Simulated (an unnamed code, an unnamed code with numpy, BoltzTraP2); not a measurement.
# Band extrema and thermoelectric coefficients of CePbS3 (invented, started as perovskite), part 2 of 3

Aim: where do the bands of CePbS3 (invented, started as perovskite) have their extrema, how heavy are electrons and holes, and what Seebeck coefficient follows?

unnamed code; DFT LDA, scalar-relativistic, plane waves, PAW.

So far, gap on the ground-state mesh (eV): step 2 (a first look on a coarse mesh) 0.469; step 3 (relaxing cell and atoms, k-mesh 8×8×8, smearing width 0.02 eV) 0.566. The relaxed cell has a = 5.157 Å (conventional setting).

### 6. Band mesh and path

Transport needs the bands over the whole zone. They are solved at fixed density on 10×10×10 points, with empty bands.

The input, input.yaml:

```yaml
crystal:
  lattice:
    - [5.1569632269, 0.0, 0.0]
    - [0.0, 5.1569632269, 0.0]
    - [0.0, 0.0, 5.1569632269]
  atoms:
    - { symbol: Pb, position: [0.0, 0.0, 0.0] }
    - { symbol: Ce, position: [0.5, 0.5, 0.5] }
    - { symbol: S, position: [0.5, 0.5, 0.0] }
    - { symbol: S, position: [0.5, 0.0, 0.5] }
    - { symbol: S, position: [0.0, 0.5, 0.5] }
kpoints:
  mp_grid: { grid: [8, 8, 8] }
  band_path:
    path:
      - [[0.0, 0.0, 0.0], [0.0, 0.5, 0.0], [0.5, 0.5, 0.0], [0.0, 0.0, 0.0], [0.5, 0.5, 0.5], [0.0, 0.5, 0.0]]
      - [[0.5, 0.5, 0.5], [0.5, 0.5, 0.0]]
    npoints: 8
hamiltonian:
  xc: lda
scf:
  occupations: { method: gaussian, width: 0.01 }
  n_extra_bands: 11
output:
  eigenvalues: true
  boltztrap: { nscf_kmesh: [10, 10, 10] }
checkpoint:
  read: start.run
  write: ck
  compress: false
  write_wavefunctions: false
  write_every: 100000
```

The run is started by

```sh
> dft run input.yaml --threads 4 --pin off --max-ram 9216MiB --backend cpu --events-out ev --progress --plain --runs-dir out
```

Numbers of over 12 decimals in the logs are rounded to 6 here.

The program printed:

```text
[...]
Crystal: 5 atoms, lattice volume = 137.146 Å³
Basis set: ecut = 420 eV, 2721 PW (Γ)
Bands: 33, of which v1, the nominal top of the filled ones, is band 22 counted from 1 (21 counted from 0)
Symmetry: 48 space group operations
[...]
k-points: 35 of 512
[...]
SCF iter   7: F=-20612.739167 eV  HF=-20612.739167 eV  |F-HF|=3.64e-12  |Δ(HF+E_count)|=  1.09e-11  Δρ=5.75e-8  dr2=3.75e-12  ethr=1.00e-12  ⟨swp⟩=1.0  Hψ=2450  notcnv=0
SCF 1 converged in 7 iterations: F = -20612.739167 eV  dr2 = 3.75e-12
[...]
NSCF: frozen V_eff on 50 k-points
[...]
SCF converged after 7 iterations
Free energy (F): -20612.739167 eV
[...]
Internal energy: -20612.739167 eV  (E = F + TS)
E sigma→0 (E₀):  -20612.739167 eV
Fermi energy:    7.033872 eV
[...]
--- Band table (eV; the first three rows and the last of 35) ---
  k-point 0: bands = [... 18 lower, 5.4683, 6.1457, 6.1457, 6.1457, 7.9820, 8.3756, 8.3756, 8.3756, ... 7 higher]
  k-point 1: bands = [... 18 lower, 5.4174, 5.8050, 6.1421, 6.1421, 7.9793, 8.2314, 8.2314, 8.3684, ... 7 higher]
  k-point 2: bands = [... 18 lower, 5.2543, 5.3005, 6.1378, 6.1378, 7.9731, 8.1110, 8.1110, 8.2230, ... 7 higher]
  k-point 34: bands = [... 18 lower, 3.5918, 6.7509, 6.7509, 6.7509, 7.9246, 7.9246, 7.9246, 7.9346, ... 7 higher]
```

It took 3.9 s on 4 threads of Intel Xeon Platinum 8488C (Sapphire Rapids), shared host; peak memory 0.56 GiB.

The electronic bands at the labelled points (eV, zero at the Fermi level of the run; v1 is the highest filled band, c1 the lowest empty one):

```tsv
point	v4	v3	v2	v1	c1	c2	c3	c4
Γ	-1.57	-0.89	-0.89	-0.89	0.95	1.34	1.34	1.34
X	-1.87	-1.65	-0.90	-0.90	0.28	0.93	1.01	1.01
M	-2.38	-2.38	-0.93	-0.29	0.33	0.82	0.82	0.91
Γ	-1.57	-0.89	-0.89	-0.89	0.95	1.34	1.34	1.34
R	-3.44	-0.28	-0.28	-0.28	0.89	0.89	0.89	0.90
X	-1.87	-1.65	-0.90	-0.90	0.28	0.93	1.01	1.01
jump to R	-3.44	-0.28	-0.28	-0.28	0.89	0.89	0.89	0.90
M	-2.38	-2.38	-0.93	-0.29	0.33	0.82	0.82	0.91
```

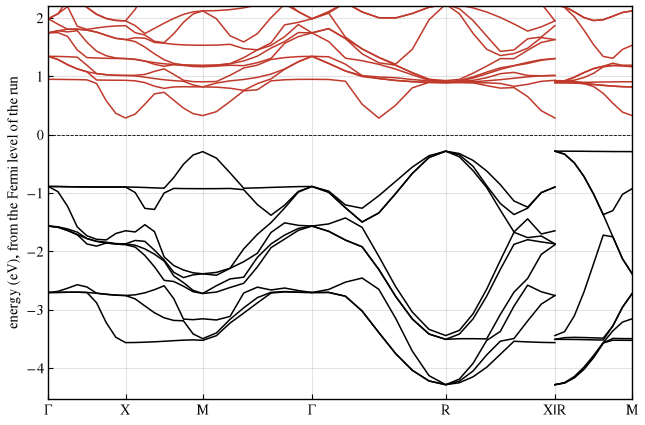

Electronic bands along the path; lines of filled and empty bands in two colours.

The path shows an indirect gap of 0.57 eV (valence top at R, conduction bottom between Γ and R). The least direct gap is 0.62 eV.

### 7. Search between mesh points

An extremum need not lie on a mesh point. Small steps around each candidate give slope and curvature, and a Newton step moves towards the true extremum.

input.yaml, the sections that differ from step 6:

```yaml
kpoints:
  mp_grid: { grid: [8, 8, 8] }
output:
  eigenvalues: true
  eigenstates:
    kpoints:
      - [0.2, 0.2, 0.3]
      - [0.25, 0.2, 0.3]
      - [0.2, 0.25, 0.3]
      - [0.2, 0.2, 0.35]
      - [0.235355339, 0.235355339, 0.3]
      - [0.235355339, 0.164644661, 0.3]
      - [0.235355339, 0.2, 0.335355339]
      - [0.235355339, 0.2, 0.264644661]
      - [0.2, 0.235355339, 0.335355339]
      - [0.2, 0.235355339, 0.264644661]
      - [0.15, 0.2, 0.3]
      - [0.2, 0.15, 0.3]
      - [0.2, 0.2, 0.25]
      - [0.164644661, 0.164644661, 0.3]
      - [0.164644661, 0.235355339, 0.3]
      - [0.164644661, 0.2, 0.264644661]
      - [0.164644661, 0.2, 0.335355339]
      - [0.2, 0.164644661, 0.264644661]
      - [0.2, 0.164644661, 0.335355339]
# crystal, hamiltonian, scf, checkpoint: as in step 6
```

The program printed:

```text
[...]
Crystal: 5 atoms, lattice volume = 137.146 Å³
Basis set: ecut = 420 eV, 2721 PW (Γ)
Bands: 33, of which v1, the nominal top of the filled ones, is band 22 counted from 1 (21 counted from 0)
Symmetry: 48 space group operations
[...]
k-points: 35 of 512
[...]
SCF iter   7: F=-20612.739167 eV  HF=-20612.739167 eV  |F-HF|=3.64e-12  |Δ(HF+E_count)|=  1.09e-11  Δρ=5.75e-8  dr2=3.75e-12  ethr=1.00e-12  ⟨swp⟩=1.0  Hψ=2450  notcnv=0
SCF 1 converged in 7 iterations: F = -20612.739167 eV  dr2 = 3.75e-12
[...]
SCF converged after 7 iterations
Free energy (F): -20612.739167 eV
[...]
Internal energy: -20612.739167 eV  (E = F + TS)
E sigma→0 (E₀):  -20612.739167 eV
Fermi energy:    7.033872 eV
[...]
--- Band table (eV; the first three rows and the last of 35) ---
  k-point 0: bands = [... 18 lower, 5.4683, 6.1457, 6.1457, 6.1457, 7.9820, 8.3756, 8.3756, 8.3756, ... 7 higher]
  k-point 1: bands = [... 18 lower, 5.4174, 5.8050, 6.1421, 6.1421, 7.9793, 8.2314, 8.2314, 8.3684, ... 7 higher]
  k-point 2: bands = [... 18 lower, 5.2543, 5.3005, 6.1378, 6.1378, 7.9731, 8.1110, 8.1110, 8.2230, ... 7 higher]
  k-point 34: bands = [... 18 lower, 3.5918, 6.7509, 6.7509, 6.7509, 7.9246, 7.9246, 7.9246, 7.9346, ... 7 higher]
```

Elapsed: 2.3 s, on 4 threads; peak memory 0.57 GiB; 8.1 s of CPU time.

### 8. Search between mesh points

input.yaml, the sections that differ from step 7:

```yaml
output:
  eigenvalues: true
  eigenstates:
    kpoints:
      - [0.241605674, 0.241605674, 0.253492626]
      - [0.258272341, 0.241605674, 0.253492626]
      - [0.241605674, 0.258272341, 0.253492626]
      - [0.241605674, 0.241605674, 0.270159293]
      - [0.253390787, 0.253390787, 0.253492626]
      - [0.253390787, 0.229820561, 0.253492626]
      - [0.253390787, 0.241605674, 0.265277739]
      - [0.253390787, 0.241605674, 0.241707513]
      - [0.241605674, 0.253390787, 0.265277739]
      - [0.241605674, 0.253390787, 0.241707513]
      - [0.224939007, 0.241605674, 0.253492626]
      - [0.241605674, 0.224939007, 0.253492626]
      - [0.241605674, 0.241605674, 0.23682596]
      - [0.229820561, 0.229820561, 0.253492626]
      - [0.229820561, 0.253390787, 0.253492626]
      - [0.229820561, 0.241605674, 0.241707513]
      - [0.229820561, 0.241605674, 0.265277739]
      - [0.241605674, 0.229820561, 0.241707513]
      - [0.241605674, 0.229820561, 0.265277739]
# crystal, kpoints, hamiltonian, scf, checkpoint: as in step 7
```

The program printed:

```text
[...]
Crystal: 5 atoms, lattice volume = 137.146 Å³
Basis set: ecut = 420 eV, 2721 PW (Γ)
Bands: 33, of which v1, the nominal top of the filled ones, is band 22 counted from 1 (21 counted from 0)
Symmetry: 48 space group operations
[...]
k-points: 35 of 512
[...]
--- Band table (eV; the first three rows and the last of 35) ---
  k-point 0: bands = [... 18 lower, 5.4683, 6.1457, 6.1457, 6.1457, 7.9820, 8.3756, 8.3756, 8.3756, ... 7 higher]
  k-point 1: bands = [... 18 lower, 5.4174, 5.8050, 6.1421, 6.1421, 7.9793, 8.2314, 8.2314, 8.3684, ... 7 higher]
  k-point 2: bands = [... 18 lower, 5.2543, 5.3005, 6.1378, 6.1378, 7.9731, 8.1110, 8.1110, 8.2230, ... 7 higher]
  k-point 34: bands = [... 18 lower, 3.5918, 6.7509, 6.7509, 6.7509, 7.9246, 7.9246, 7.9246, 7.9346, ... 7 higher]
[key lines of the parts left out:]
SCF converged after 7 iterations
Free energy (F): -20612.739167 eV
Fermi energy:    7.033872 eV
```

The job ended after 2.3 s (4 threads; peak memory 0.54 GiB; 8 s of CPU time).

### 9. Effective masses

Central differences along 13 directions give the curvature at each extremum. Two step lengths are used, which the caption names.

input.yaml, the sections that differ from step 8:

```yaml
output:
  eigenvalues: true
  eigenstates:
    kpoints:
      - [0.0, 0.0, -0.5]
      - [0.00656605, 0.0, -0.5]
      - [0.0, 0.00656605, -0.5]
      - [0.0, 0.0, -0.49343395]
      - [0.004642898, 0.004642898, -0.5]
      - [0.004642898, -0.004642898, -0.5]
      - [0.004642898, 0.0, -0.495357102]
      - [0.004642898, 0.0, -0.504642898]
      [... 204 more points cut here ...]
# crystal, kpoints, hamiltonian, scf, checkpoint: as in step 8
```

The program printed:

```text
[...]
Crystal: 5 atoms, lattice volume = 137.146 Å³
Basis set: ecut = 420 eV, 2721 PW (Γ)
Bands: 33, of which v1, the nominal top of the filled ones, is band 22 counted from 1 (21 counted from 0)
Symmetry: 48 space group operations
[...]
k-points: 35 of 512
[...]
SCF iter   7: F=-20612.739167 eV  HF=-20612.739167 eV  |F-HF|=3.64e-12  |Δ(HF+E_count)|=  1.09e-11  Δρ=5.75e-8  dr2=3.75e-12  ethr=1.00e-12  ⟨swp⟩=1.0  Hψ=2450  notcnv=0
SCF 1 converged in 7 iterations: F = -20612.739167 eV  dr2 = 3.75e-12
[...]
SCF converged after 7 iterations
Free energy (F): -20612.739167 eV
[...]
Internal energy: -20612.739167 eV  (E = F + TS)
E sigma→0 (E₀):  -20612.739167 eV
Fermi energy:    7.033872 eV
[...]
--- Band table (eV; the first three rows and the last of 35) ---
  k-point 0: bands = [... 18 lower, 5.4683, 6.1457, 6.1457, 6.1457, 7.9820, 8.3756, 8.3756, 8.3756, ... 7 higher]
  k-point 1: bands = [... 18 lower, 5.4174, 5.8050, 6.1421, 6.1421, 7.9793, 8.2314, 8.2314, 8.3684, ... 7 higher]
  k-point 2: bands = [... 18 lower, 5.2543, 5.3005, 6.1378, 6.1378, 7.9731, 8.1110, 8.1110, 8.2230, ... 7 higher]
  k-point 34: bands = [... 18 lower, 3.5918, 6.7509, 6.7509, 6.7509, 7.9246, 7.9246, 7.9246, 7.9346, ... 7 higher]
```

Run time: 6.9 s. Hardware: 4 threads; peak memory 0.78 GiB.

This step gave:

```yaml
gap: 0.5657 eV
least_direct_gap_at_the_extrema: 0.6162 eV
```

Principal masses from central differences at 0.008 and 0.03 1/Å; none where several bands meet, where no mass tensor could be fitted or where the gap at the point is too small for a parabola. Band extrema:

```tsv
band	point	k1	k2	k3	valleys in the zone	degeneracy	E - E_VBM (eV)	direct gap there (eV)	m1 (m_e)	m2 (m_e)	m3 (m_e)	DOS mass of one valley (m_e)	conductivity mass (m_e)	non-parabolicity (1/eV)
conduction	X	0	0	-0.5	3	1	0.5678	1.182	0.265	0.309	0.309	0.294	0.293	-
conduction	M	0	-0.5	-0.5	3	1	0.6086	0.6162	0.351	0.627	0.627	0.517	0.497	-
conduction	Γ-R 0.49	0.2474	0.2474	0.2472	8	1	0.5657	1.339	0.257	0.403	0.403	0.347	0.339	-
valence	R	-0.5	-0.5	-0.5	1	3	0	1.174	-	-	-	-	-	-
```

Cartesian directions of the cell. Directional masses, by row:

```tsv
band	point	branch from the edge	offset from the edge (eV)	m along 100 (m_e)	m along 010 (m_e)	m along 001 (m_e)	m along 110 (m_e)	m along 101 (m_e)	m along 011 (m_e)	m along 111 (m_e)
conduction	X	1	0	0.309	0.309	0.265	0.309	0.286	0.286	0.293
conduction	M	1	0	0.351	0.627	0.627	0.45	0.45	0.627	0.496
conduction	Γ-R 0.49	1	0	0.339	0.339	0.339	0.293	0.293	0.293	0.257
valence	R	1	0	-	-	-	1.06	1.06	1.06	0.802
valence	R	2	0	0.427	0.427	0.427	0.705	0.705	0.705	0.58
valence	R	3	0	0.427	0.427	0.427	0.427	0.427	0.427	0.58
```

Band alignment, in eV, zero at the valence-band maximum:

```tsv
	energy (eV)
conduction X	0.57
conduction M	0.61
conduction Γ-R 0.49	0.57
valence R	0.00
valence R	0.00
valence R	0.00
```

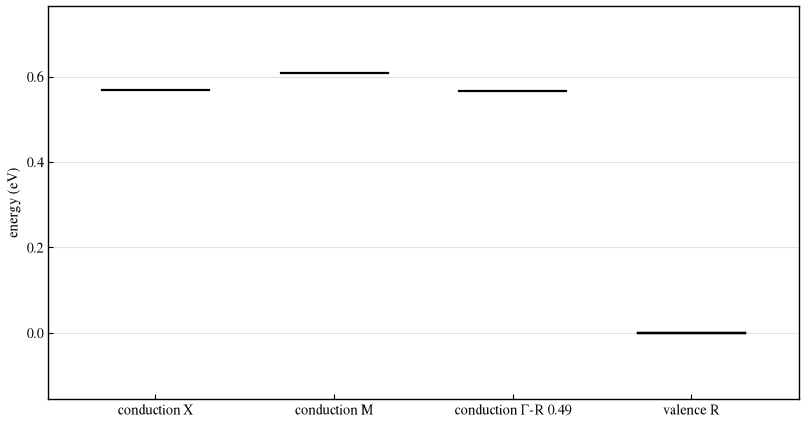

Band alignment.

The refined gap is 0.566 eV, within a few meV of the value on the ground-state mesh. The valence top is threefold here, which spin–orbit coupling would split.

### 10. Transport from the interpolated bands

Boltzmann transport with one relaxation time: doping only moves the chemical potential, and τ drops out of the Seebeck and Hall coefficients.

This step: DFT LDA, scalar-relativistic, plane waves, PAW (unnamed code with numpy post-processing).

This step gave:

```yaml
hole_density_of_states_mass_at_300_k: 4.26 m_e, all valleys
electron_density_of_states_mass_at_300_k: 1.74 m_e, all valleys; rough where light
gap_used: 0.5657 eV
```

Rigid bands, constant relaxation time; rows that the mesh does not resolve are left out; x, y and z agree. Transport, by row, the first 40 of 48 rows:

```tsv
T (K)	doping (cm^-3, + holes)	mu - E_VBM (eV)	S x (uV/K)	sigma/tau x (1/(Ω m s))	kappa_e/tau x (W/(m K s))	S² sigma/tau x (W/(m K² s))	R_H, B along z (cm³/C)	Lorenz number (1e-8 V²/K²)	conductivity mass (m_e)	minority/majority carriers	mean S with tau ~ 1/DOS (uV/K)
300	-1.00e21	0.7149	-71.9	5.74e19	3.73e14	2.97e11	-0.00597	2.17	0.491	2.20e-13	-32.1
300	-3.00e20	0.636	-135.2	1.94e19	1.19e14	3.55e11	-0.0202	2.04	0.436	1.50e-11	-83.8
300	-1.00e20	0.5902	-210.6	6.77e18	4.00e13	3.00e11	-0.0608	1.97	0.416	2.70e-10	-148.5
300	-3.00e19	0.5521	-305.5	2.07e18	1.20e13	1.93e11	-0.203	1.94	0.409	3.90e-9	-237.8
300	-1.00e19	0.5216	-397.3	6.94e17	4.01e12	1.10e11	-0.608	1.93	0.406	3.80e-8	-327.7
300	-3.00e18	0.4897	-500	2.09e17	1.20e12	5.22e10	-2.03	1.92	0.405	4.40e-7	-429.6
300	-1.00e18	0.4611	-594.3	6.96e16	4.02e11	2.46e10	-6.08	1.92	0.405	4.00e-6	-523.8
300	-1.00e17	0.4014	-792	6.96e15	4.28e10	4.37e9	-60.8	2.05	0.405	4.00e-4	-721.7
300	1.00e17	0.199	842.4	4.19e15	2.27e10	2.98e9	48.8	1.8	0.672	4.00e-4	830.1
300	1.00e18	0.1395	645.5	4.19e16	1.82e11	1.75e10	4.9	1.45	0.673	4.00e-6	635
300	3.00e18	0.1109	550.8	1.26e17	5.47e11	3.81e10	1.63	1.45	0.673	4.40e-7	540.3
300	1.00e19	0.0795	447.1	4.19e17	1.83e12	8.37e10	0.489	1.46	0.673	3.90e-8	436.7
300	3.00e19	0.05	352.5	1.26e18	5.53e12	1.56e11	0.163	1.47	0.674	4.20e-9	342.2
300	1.00e20	0.0152	249	4.16e18	1.90e13	2.58e11	0.0488	1.52	0.677	3.20e-10	239.2
300	3.00e20	-0.0244	156.5	1.23e19	6.14e13	3.01e11	0.0162	1.67	0.689	2.30e-11	147.4
300	1.00e21	-0.1	69.6	3.79e19	2.35e14	1.84e11	0.00494	2.06	0.743	3.80e-13	62.6
600	-1.00e21	0.6907	-124.6	5.02e19	4.90e14	7.79e11	-0.00615	1.63	0.562	7.70e-7	-66.9
600	-3.00e20	0.5967	-211.7	1.69e19	1.64e14	7.56e11	-0.0206	1.62	0.501	1.60e-5	-148.5
600	-1.00e20	0.5293	-299.7	5.83e18	5.71e13	5.24e11	-0.0619	1.63	0.483	1.80e-4	-233.1
600	-3.00e19	0.4632	-399	1.78e18	1.98e13	2.83e11	-0.205	1.86	0.476	0.0021	-331.4
600	-1.00e19	0.4061	-477	6.12e17	1.38e13	1.39e11	-0.59	3.77	0.469	0.019	-413.4
600	-3.00e18	0.3512	-459.6	2.32e17	2.33e13	4.91e10	-1.36	16.7	-	0.15	-427.9
600	-1.00e18	0.3211	-303.4	1.56e17	3.29e13	1.44e10	-1.47	35	-	0.5	-323
600	-1.00e17	0.3048	-150.8	1.39e17	3.67e13	3.16e9	-1.12	44	-	0.93	-203.4
600	1.00e17	0.3011	-111.1	1.37e17	3.72e13	1.69e9	-0.992	45.3	-	0.93	-170.1
600	1.00e18	0.2848	71.3	1.36e17	3.73e13	6.92e8	-0.354	45.7	-	0.5	-6.1
600	3.00e18	0.2546	342.5	1.72e17	3.02e13	2.01e10	0.502	29.3	-	0.15	278
600	1.00e19	0.1998	470.7	4.10e17	1.55e13	9.07e10	0.434	6.3	0.701	0.019	449.3
600	3.00e19	0.1429	410.4	1.18e18	1.43e13	1.98e11	0.162	2.03	0.72	0.0021	398.4
600	1.00e20	0.0774	311	3.88e18	3.55e13	3.76e11	0.0494	1.52	0.725	1.80e-4	300.3
600	3.00e20	0.0107	217.7	1.15e19	1.07e14	5.45e11	0.0165	1.55	0.736	1.60e-5	207.4
600	1.00e21	-0.0888	120.3	3.64e19	3.88e14	5.28e11	0.005	1.77	0.774	7.20e-7	110.7
900	-1.00e21	0.6488	-159.2	4.06e19	4.41e14	1.03e12	-0.00675	1.21	0.695	1.80e-4	-100.7
900	-3.00e20	0.534	-253.4	1.36e19	1.74e14	8.77e11	-0.0222	1.42	0.621	0.0027	-191.9
900	-1.00e20	0.4437	-326.2	4.90e18	1.38e14	5.21e11	-0.0621	3.13	0.59	0.025	-265.1
900	-3.00e19	0.3627	-299.5	2.03e18	2.34e14	1.82e11	-0.124	12.8	-	0.19	-251
900	-1.00e19	0.322	-175.2	1.50e18	3.05e14	4.61e10	-0.111	22.5	-	0.55	-144.9
900	-3.00e18	0.3057	-98.8	1.41e18	3.23e14	1.38e10	-0.0854	25.5	-	0.83	-77.6
900	-1.00e18	0.301	-74.6	1.39e18	3.26e14	7.76e9	-0.0759	26	-	0.94	-56.1
900	-1.00e17	0.2989	-63.5	1.39e18	3.28e14	5.60e9	-0.0713	26.2	-	0.99	-46.2
```

Mean of the diagonal. Table of Seebeck coefficient by p-type doping:

```tsv
p-type doping (cm^-3)	300 K (μV/K)	600 K (μV/K)	900 K (μV/K)
1.0e17	842	-111	-61
1.0e18	646	71.3	-49.8
3.0e18	551	342	-24.7
1.0e19	447	471	61.3
3.0e19	352	410	232
1.0e20	249	311	316
3.0e20	156	218	252
1.0e21	69.6	120	155
```

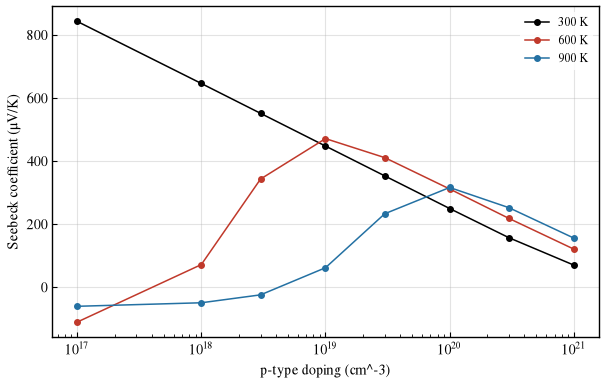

Seebeck coefficient, plotted against p-type doping.

The density of states has structure finer than the step of the table below, so its rows give means over 0.2 eV, whole bins alone (the curve runs from -1.5 to 2.06 eV). Peaks (eV: height): -0.92: 10.5, -0.62: 10.5, 1.20: 39.0, 1.48: 32.3.

The density of states by energy, zero at the valence-band maximum; means over each step:

```tsv
energy (eV)	density of states (states/eV/cell)
-1.4	7.15
-1.2	3.77
-1.0	6.28
-0.8	6.45
-0.6	5.14
-0.4	1.92
-0.2	1.66
0.0	0.666
0.2	0
0.4	0
0.6	0.519
0.8	2.94
1.0	5.60
1.2	22.9
1.4	20.1
1.6	16.4
1.8	9.89
```

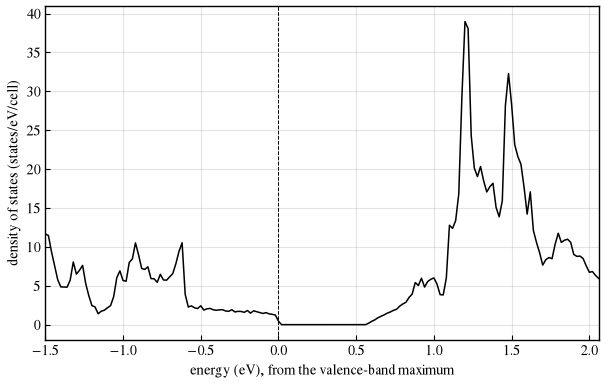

Density of states against energy.

The hot, lightly doped rows show conduction by both carriers. Its onset is set by the gap, which a semilocal level does not get right.

Settings: bands on 10×10×10 points, 416 star functions (5 a point), sums on 70×70×70; no shift of the gap.

The thermal density-of-states mass of electrons, 1.7 mₑ, differs from 1.4 mₑ from the curvature and the valley count: further valleys within a few kT add their states.

[end of part 2 of 3]

[Launcher and loader lines and one remark on files are left out of these logs.]

[Logs are printed without paths, hosts, clocks, repeated set-up lines and the standing remarks that a program may print on its own settings, such as how far it seeks lower states.]

[Hosts, paths, dates, database ids (printed as entryN), source tags and the programs' standing remarks are cut or masked in the printed files.]
